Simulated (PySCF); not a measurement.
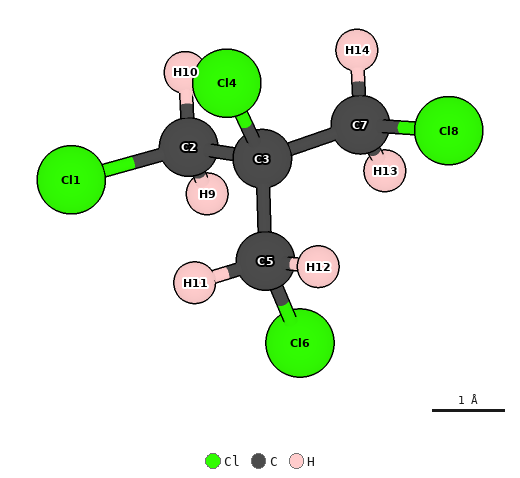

Figure 1. The structure (ball-and-stick view, seen at a tilt; atoms are numbered from 1 in the order of the input). Bond lengths as drawn: C–C 1.52 to 1.53 Å, C–Cl 1.78 to 1.80 Å and C–H 1.09 Å.

NMR shielding calculation of C4H6Cl4

C4H6Cl4, SMILES ClCC(Cl)(CCl)CCl, computed with GIAO WP04/pcSseg-1 NMR shielding, non-relativistic, IEF-PCM acetonitrile (PySCF 2.14.0).

The geometry comes from this level: GFN2-xTB. Figures and captions count atoms from 1; the log counts them from 0 in places.

## Output
```
coarse grid: 14560 points
cycle   1  E = -2017.3497483270  dE =  6.945e-01  |g| = 6.441e-01  |ddm| = 3.552e+00
cycle   2  E = -2017.3428179041  dE =  6.930e-03  |g| = 6.492e-01  |ddm| = 1.368e+00
cycle   3  E = -2017.4172193962  dE = -7.440e-02  |g| = 1.802e-01  |ddm| = 7.859e-01
cycle   4  E = -2017.4254363142  dE = -8.217e-03  |g| = 2.307e-02  |ddm| = 1.907e-01
cycle   5  E = -2017.4255610401  dE = -1.247e-04  |g| = 6.563e-03  |ddm| = 3.236e-02
cycle   6  E = -2017.4255703894  dE = -9.349e-06  |g| = 2.166e-03  |ddm| = 6.999e-03
final grid: 124048 points
cycle   7  E = -2017.4753217786  dE = -5.877e-05  |g| = 8.970e-03  |ddm| = 3.974e-02
cycle   8  E = -2017.4752941043  dE =  2.767e-05  |g| = 1.364e-02  |ddm| = 1.865e-02
cycle   9  E = -2017.4753409489  dE = -4.684e-05  |g| = 1.495e-03  |ddm| = 1.316e-02
cycle  10  E = -2017.4753413819  dE = -4.330e-07  |g| = 5.125e-04  |ddm| = 1.923e-03
cycle  11  E = -2017.4753414421  dE = -6.020e-08  |g| = 7.800e-05  |ddm| = 4.372e-04
cycle  12  E = -2017.4753414434  dE = -1.327e-09  |g| = 1.539e-05  |ddm| = 9.171e-05
cycle  13  E = -2017.4753414435  dE = -4.502e-11  |g| = 4.220e-06  |ddm| = 2.096e-05
```

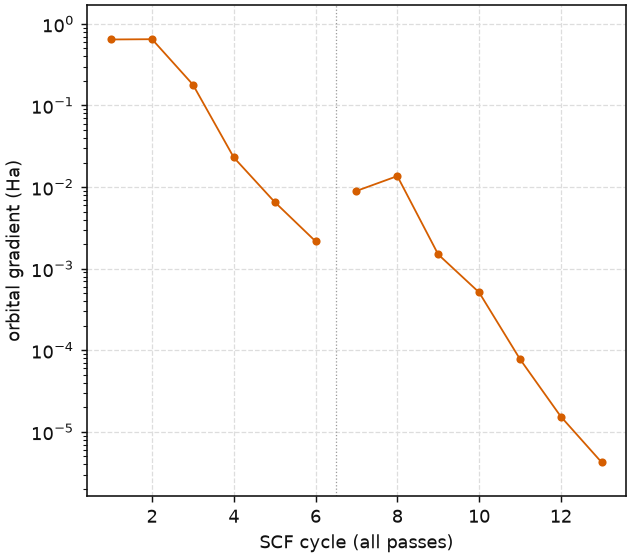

Figure 2. Convergence of the self-consistent field: orbital gradient against the SCF cycle. The dotted line marks the change from a coarse to the final integration grid. The first 6 cycles use a coarse grid, the final grid takes over at cycle 7, and the field converges after 13 cycles in all.

```
converged SCF energy = -2017.4753414435

GIAO shielding tensors (ppm)
atom      isotropic    diamagn.    paramagn.     s11        s22        s33       span
  0 Cl     834.485    1149.983    -315.498    665.039    751.292   1087.125    422.087
  1 C      115.200     246.000    -130.800     82.061    120.107    143.432     61.370
  2 C       87.003     247.541    -160.538     58.248     82.778    119.984     61.736
  3 Cl     694.184    1151.263    -457.079    483.918    544.205   1054.428    570.510
  4 C      120.300     246.796    -126.496     85.931    115.126    159.842     73.911
  5 Cl     831.481    1150.810    -319.329    656.203    750.491   1087.750    431.547
  6 C      115.225     245.991    -130.766     82.087    120.129    143.458     61.371
  7 Cl     834.460    1149.981    -315.522    665.023    751.263   1087.093    422.069
  8 H       27.656      28.660      -1.004     23.094     28.100     31.776      8.682
  9 H       28.113      28.361      -0.248     22.018     28.708     33.613     11.595
 10 H       27.710      28.543      -0.833     23.559     28.187     31.385      7.825
 11 H       27.707      28.539      -0.832     23.552     28.186     31.384      7.832
 12 H       27.658      28.659      -1.002     23.090     28.105     31.778      8.687
 13 H       28.115      28.360      -0.245     22.018     28.711     33.616     11.598
```

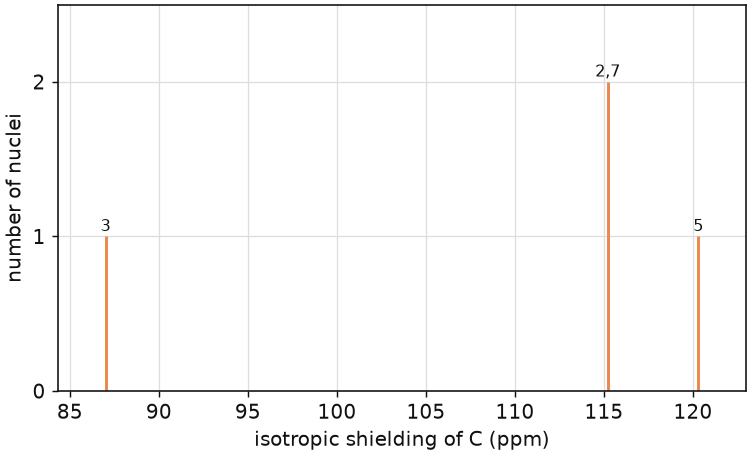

Figure 3. Isotropic shieldings of the carbon nuclei in this fixed geometry, labelled by atom number; shielding grows to the right, so chemical shift grows to the left. The least shielded is C3 (87.0 ppm), the most shielded C5 (120.3 ppm).

The run was set up as follows.

## Input file
```
{"job": {"xc": "WP04", "basis": "pcSseg-1", "solvent": "acetonitrile", "kind": "nmr", "pop": false}, "charge": 0, "multiplicity": 1}
Cl    -2.265881     1.456582     0.662179
C     -0.751448     1.245056    -0.245749
C      0.092845     0.110564     0.332066
Cl     0.469322     0.500942     2.046935
C     -0.655512    -1.216243     0.349716
Cl    -1.086765    -1.712002    -1.303822
C      1.407053     0.024907    -0.442069
Cl     2.478865    -1.223970     0.231529
H     -1.021917     1.019591    -1.277848
H     -0.211942     2.190311    -0.193721
H     -1.581892    -1.123227     0.916062
H     -0.029304    -2.000663     0.774093
H      1.210567    -0.243197    -1.480672
H      1.945333     0.970876    -0.390866
```

The first line tells a small driver script what to run in PySCF; the rest is the geometry in Å.

Launch command:
```bash
OMP_NUM_THREADS=1 python <driver script> task.json out
```

## Key numbers

- outcome: converged
- total energy: −2017.475341 hartree
- HOMO: −9.69 eV
- LUMO: −2.59 eV
- dipole moment: 2.64 D
- isotropic shielding, Cl: 694.2 to 834.5 ppm
- isotropic shielding, C: 87.0 to 120.3 ppm
- isotropic shielding, H: 27.7 to 28.1 ppm
- hardware: 1 CPU thread, shared host
- wall time: 29 s
- peak memory: 0.98 GiB

Hardware: one thread of Arm Neoverse V1. The machine was shared with other jobs.
